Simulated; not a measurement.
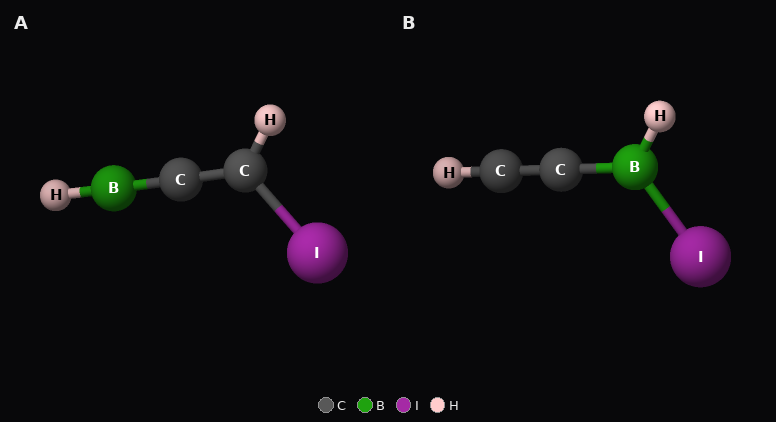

2 stationary structures of one formula. Geometries: PBE0-D4/def2-TZVP. Electronic energies: PBE0-D4/def2-TZVP, without zero-point energy. No frequency run is at hand to confirm each as a minimum.

Rank them by energy, lowest first.

Answer. B is lowest (Cs); A lies 37.4 kcal/mol above it (Cs).

Give E(B) − E(A) in kcal/mol at these levels too: B3LYP-D4/def2-TZVPP; RHF-CCSD(T) (frozen core)/def2-TZVPP; r2SCAN-D4/def2-TZVPP; PBE0-D4/def2-TZVP; PBE-D4/def2-TZVPP; ωB97M-V/def2-TZVPP; PBE0-D4/def2-TZVPP.

```csv
level,E(B) − E(A) (kcal/mol)
B3LYP-D4/def2-TZVPP,−36.3
RHF-CCSD(T) (frozen core)/def2-TZVPP,−41.2
r2SCAN-D4/def2-TZVPP,−36.3
PBE0-D4/def2-TZVP,−37.4
PBE-D4/def2-TZVPP,−33.5
ωB97M-V/def2-TZVPP,−40.3
PBE0-D4/def2-TZVPP,−37.4
```

Timing: 14 timed runs behind this (inputs of 6 atoms) needed 1.9 to 77 s of wall time each (median 4.7 s), on 2 threads of Arm Neoverse V1. The hosts were shared, and the program was a development build.
